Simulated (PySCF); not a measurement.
# C₉H₁₂ (triplet): open-shell or spin-flip excitations

Aim: compute the open-shell or spin-flip excitations of C₉H₁₂ (triplet) (`C=C(C)C1=C(C(=C)C)C1`).

Computed with PySCF 2.14.0 and routines of our own; the level stands in each step. Atoms count from 0.

## 1. The starting structure

21 atoms, charge 0, multiplicity 3; geometry from: GFN2-xTB.

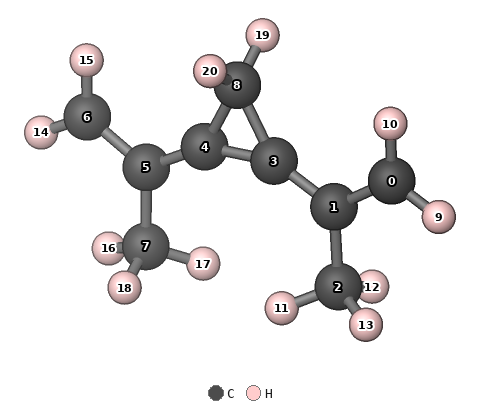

The starting geometry (carbon dark grey, hydrogen pink).

## 2. Open-shell or spin-flip excitations: unrestricted TDA B3LYP/def2-SVP

The job: settings as JSON, then the geometry in Å.

```
{"job": {"kind": "uabs", "xc": "B3LYP", "basis": "def2-SVP", "nstates": 10, "tda": true}, "charge": 0, "multiplicity": 3}
C     -2.894617    -1.265953    -0.376227
C     -1.848455    -0.354854    -0.273066
C     -2.106323     1.103024    -0.545761
C     -0.589669    -0.762606     0.054926
C      0.775977    -0.514603     0.319262
C      1.858568     0.308965     0.424154
C      3.106940    -0.196303     0.766808
C      1.685980     1.784851     0.181880
C      0.279814    -1.907525     0.415567
H     -3.887333    -0.944835    -0.629449
H     -2.732012    -2.313911    -0.205830
H     -1.395775     1.727587    -0.011305
H     -2.007668     1.306239    -1.612484
H     -3.115877     1.371787    -0.244026
H      3.964690     0.443705     0.852605
H      3.241339    -1.245805     0.952876
H      2.644714     2.249793    -0.032121
H      1.011859     1.961885    -0.653024
H      1.264770     2.262962     1.066626
H      0.559762    -2.629887    -0.346274
H      0.174394    -2.367571     1.394297
```

With the program's defaults for keys left out, this is: unrestricted TDA B3LYP/def2-SVP, vertical, gas phase, core orbitals frozen in the response.

Launch:

```bash
$ OMP_NUM_THREADS=1 python excited_run.py task.json out
```

This one command runs all jobs of the session in turn.

Output:

```text
coarse grid: 17216 points
cycle   1  E = -349.6158012507  dE =  1.171e+00  |g| = 3.140e-01  |ddm| = 3.576e+00
cycle   2  E = -349.6179678458  dE = -2.167e-03  |g| = 3.298e-01  |ddm| = 8.434e-01
cycle   3  E = -349.6776326902  dE = -5.966e-02  |g| = 6.046e-02  |ddm| = 4.677e-01
cycle   4  E = -349.6788876277  dE = -1.255e-03  |g| = 4.479e-02  |ddm| = 1.218e-01
cycle   5  E = -349.6801490509  dE = -1.261e-03  |g| = 8.858e-03  |ddm| = 6.175e-02
cycle   6  E = -349.6802227276  dE = -7.368e-05  |g| = 5.772e-03  |ddm| = 1.992e-02
cycle   7  E = -349.6802551869  dE = -3.246e-05  |g| = 1.985e-03  |ddm| = 1.239e-02
cycle   8  E = -349.6802589871  dE = -3.800e-06  |g| = 7.602e-04  |ddm| = 4.828e-03
final grid: 165336 points
cycle   9  E = -349.7530888534  dE = -5.523e-05  |g| = 4.442e-03  |ddm| = 3.547e-02
cycle  10  E = -349.7530865993  dE =  2.254e-06  |g| = 4.934e-03  |ddm| = 1.290e-02
cycle  11  E = -349.7531001621  dE = -1.356e-05  |g| = 7.205e-04  |ddm| = 7.270e-03
cycle  12  E = -349.7531004308  dE = -2.687e-07  |g| = 1.644e-04  |ddm| = 9.537e-04
cycle  13  E = -349.7531004414  dE = -1.060e-08  |g| = 1.104e-04  |ddm| = 3.451e-04
cycle  14  E = -349.7531004491  dE = -7.654e-09  |g| = 2.758e-05  |ddm| = 1.534e-04
cycle  15  E = -349.7531004500  dE = -8.880e-10  |g| = 1.269e-05  |ddm| = 7.502e-05
converged SCF energy = -349.7531004500

Static polarisability (au): isotropic 115.823, principal 56.946 98.507 192.016

<S^2> of the reference = 2.0286 (exact 2.0000)

Excitations
state   eV       nm        f      <S^2>   main configurations
  1   2.4151    513.4   0.00536   2.088   Hb->Lb 0.63, Ha->La 0.35
  2   3.3025    375.4   0.00779   2.077   H-1b->Lb 0.83, Ha->L+4a 0.08
  3   3.4771    356.6   0.00030   2.082   H-2b->Lb 0.98
  4   3.6247    342.1   0.00001   2.077   H-3b->Lb 0.99
  5   4.2890    289.1   1.00289   2.024   Ha->La 0.60, Hb->Lb 0.35
  6   4.7226    262.5   0.00024   2.060   Ha->L+1a 0.98
  7   4.8663    254.8   0.01583   2.072   Hb->L+1b 0.68, H-1a->La 0.17
  8   5.2365    236.8   0.00016   2.061   Ha->L+2a 0.97
  9   5.3992    229.6   0.00194   2.051   Ha->L+3a 0.85, H-5b->Lb 0.12
 10   5.4099    229.2   0.00002   2.046   H-4b->Lb 0.89
```

It took 63 s on 1 thread of Intel Xeon 6975P-C, shared host; peak memory 0.74 GiB.

Key values:

```tsv
quantity	value
⟨S²⟩	2.029
```

Löwdin spin populations:

C0 0.64; C1 -0.04; C2 0.00; C3 0.37; C4 0.39; C5 -0.05; C6 0.62; C7 0.00; C8 -0.01; H9 0.00; H10 0.00; H11 0.00; H12 0.00; H13 0.00; H14 0.00; H15 0.00; H16 0.00; H17 0.00; H18 0.00; H19 0.03; H20 0.03

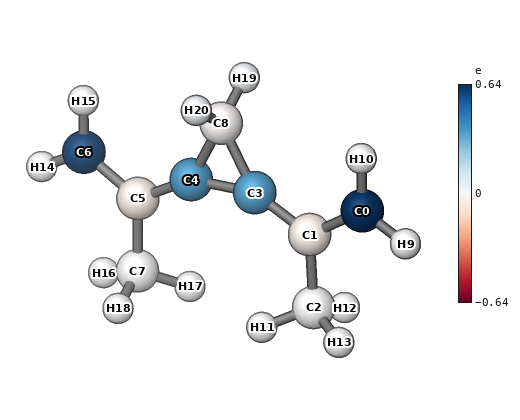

Löwdin spin populations, as colours on the atoms.

## 3. Open-shell or spin-flip excitations: collinear spin-flip TDA BHandHLYP/def2-SVP

Settings changed since step 2:

```diff
@@ -1,2 +1,2 @@
-{"job": {"kind": "uabs", "xc": "B3LYP", "basis": "def2-SVP", "nstates": 10, "tda": true}, "charge": 0, "multiplicity": 3}
+{"job": {"kind": "uabs", "xc": "BHandHLYP", "basis": "def2-SVP", "nstates": 8, "spin_flip": true}, "charge": 0, "multiplicity": 3}
 C     -2.894617    -1.265953    -0.376227
```

Method: collinear spin-flip TDA BHandHLYP/def2-SVP, vertical, gas phase, core orbitals frozen in the response.

Output:

```text
coarse grid: 17216 points
cycle   1  E = -349.4219807383  dE =  1.598e+00  |g| = 2.398e-01  |ddm| = 3.458e+00
cycle   2  E = -349.4617634277  dE = -3.978e-02  |g| = 1.278e-01  |ddm| = 4.878e-01
cycle   3  E = -349.4705098649  dE = -8.746e-03  |g| = 6.327e-02  |ddm| = 2.163e-01
cycle   4  E = -349.4734622731  dE = -2.952e-03  |g| = 3.311e-02  |ddm| = 1.154e-01
cycle   5  E = -349.4744064293  dE = -9.442e-04  |g| = 1.113e-02  |ddm| = 4.734e-02
cycle   6  E = -349.4748456315  dE = -4.392e-04  |g| = 3.577e-03  |ddm| = 5.367e-02
cycle   7  E = -349.4748700632  dE = -2.443e-05  |g| = 1.684e-03  |ddm| = 1.205e-02
cycle   8  E = -349.4748749217  dE = -4.859e-06  |g| = 8.008e-04  |ddm| = 4.446e-03
final grid: 165336 points
cycle   9  E = -349.5238409156  dE = -2.845e-05  |g| = 2.199e-03  |ddm| = 2.006e-02
cycle  10  E = -349.5238427644  dE = -1.849e-06  |g| = 1.732e-03  |ddm| = 5.237e-03
cycle  11  E = -349.5238444602  dE = -1.696e-06  |g| = 3.327e-04  |ddm| = 2.326e-03
cycle  12  E = -349.5238446452  dE = -1.850e-07  |g| = 2.506e-04  |ddm| = 6.936e-04
cycle  13  E = -349.5238447808  dE = -1.356e-07  |g| = 1.059e-04  |ddm| = 7.983e-04
cycle  14  E = -349.5238448324  dE = -5.159e-08  |g| = 7.941e-05  |ddm| = 5.443e-04
cycle  15  E = -349.5238448481  dE = -1.571e-08  |g| = 2.067e-05  |ddm| = 4.225e-04
cycle  16  E = -349.5238448492  dE = -1.110e-09  |g| = 1.112e-05  |ddm| = 7.792e-05
cycle  17  E = -349.5238448496  dE = -3.409e-10  |g| = 4.757e-06  |ddm| = 4.897e-05
converged SCF energy = -349.5238448496

<S^2> of the reference = 2.0765 (exact 2.0000)

Spin-flip excitations, energies against the reference
state   eV       nm        f      <S^2>   main configurations
  1  -0.9378        -   0.00000   0.201   Ha->Lb 0.94
  2   0.7851    719.6   0.00001   2.176   H-1a->Lb 0.47, Ha->L+1b 0.46
  3   2.7372    337.4   0.00286   0.837   H-2a->Lb 0.39, H-1a->L+1b 0.22, Ha->L+2b 0.16, Ha->L+3b 0.12
  4   3.1738    301.5   1.12203   0.283   H-1a->Lb 0.46, Ha->L+1b 0.45
  5   3.8722    257.8   0.20152   1.026   H-5a->Lb 0.55, H-2a->L+1b 0.16
  6   4.0857    246.8   0.00019   1.187   H-4a->Lb 0.93
  7   4.2924    237.1   0.00127   1.187   H-3a->Lb 0.95
  8   5.0153    208.3   0.01506   1.028   H-2a->Lb 0.46, Ha->L+2b 0.27, Ha->L+3b 0.21
```

Wall time 21 s (1 thread of Intel Xeon 6975P-C, shared host); peak memory 0.69 GiB.

The ⟨S²⟩ below is that of the reference state, of multiplicity 3.

From this job:

```tsv
quantity	value
low spin less high spin	-1.723 eV
⟨S²⟩	2.076
```

## 4. Open-shell or spin-flip excitations: unrestricted TDDFT BLYP/def2-SVP

Settings changed since step 3:

```diff
@@ -1,2 +1,2 @@
-{"job": {"kind": "uabs", "xc": "BHandHLYP", "basis": "def2-SVP", "nstates": 8, "spin_flip": true}, "charge": 0, "multiplicity": 3}
+{"job": {"kind": "uabs", "xc": "BLYP", "basis": "def2-SVP", "nstates": 2, "tda": false, "scf": {"conv": 1e-08, "fallback": true}}, "charge": 0, "multiplicity": 3}
 C     -2.894617    -1.265953    -0.376227
```

Method: unrestricted TDDFT BLYP/def2-SVP, vertical, gas phase, core orbitals frozen in the response.

Output:

```text
final grid: 165336 points
cycle   1  E = -349.4368853551  dE =  9.351e-01  |g| = 4.318e-01  |ddm| = 3.698e+00
cycle   2  E = -349.3461212313  dE =  9.076e-02  |g| = 5.932e-01  |ddm| = 1.522e+00
cycle   3  E = -349.5464468653  dE = -2.003e-01  |g| = 1.080e-01  |ddm| = 9.972e-01
cycle   4  E = -349.5509512685  dE = -4.504e-03  |g| = 6.419e-02  |ddm| = 2.026e-01
cycle   5  E = -349.5533127258  dE = -2.361e-03  |g| = 1.821e-02  |ddm| = 9.936e-02
cycle   6  E = -349.5534807127  dE = -1.680e-04  |g| = 7.303e-03  |ddm| = 3.035e-02
cycle   7  E = -349.5535108982  dE = -3.019e-05  |g| = 1.901e-03  |ddm| = 9.985e-03
cycle   8  E = -349.5535120321  dE = -1.134e-06  |g| = 1.667e-03  |ddm| = 5.297e-03
cycle   9  E = -349.5535131835  dE = -1.151e-06  |g| = 1.057e-03  |ddm| = 3.868e-03
cycle  10  E = -349.5535139855  dE = -8.020e-07  |g| = 1.733e-04  |ddm| = 1.865e-03
cycle  11  E = -349.5535140055  dE = -2.006e-08  |g| = 4.548e-05  |ddm| = 3.451e-04
cycle  12  E = -349.5535140067  dE = -1.144e-09  |g| = 2.747e-05  |ddm| = 1.066e-04
converged SCF energy = -349.5535140067

Static polarisability (au): isotropic 120.008, principal 57.495 101.759 200.771

<S^2> of the reference = 2.0126 (exact 2.0000)

Excitations
state   eV       nm        f      <S^2>   main configurations
  1   2.1281    582.6   0.00506   2.036   Hb->Lb 0.68, Ha->La 0.32
  2   2.8967    428.0   0.00697   2.034   H-1b->Lb 0.92
```

It took 64 s on 1 thread of Intel Xeon 6975P-C, shared host; peak memory 0.59 GiB.

In short:

```tsv
quantity	value
⟨S²⟩	2.013
```

## 5. Summary of results

```
                                                                                       quantity                        value
lowest and brightest state of nearly pure spin, of 10 (step 2, unrestricted TDA B3LYP/def2-SVP)  2.42 eV; 4.29 eV, f = 1.003
                   low spin less high spin (step 3, collinear spin-flip TDA BHandHLYP/def2-SVP)                    -1.723 eV
lowest and brightest state of nearly pure spin, of 2 (step 4, unrestricted TDDFT BLYP/def2-SVP)  2.13 eV; 2.90 eV, f = 0.007
```

The lowest state of nearly pure spin runs from 2.13 to 2.42 eV over the runs.
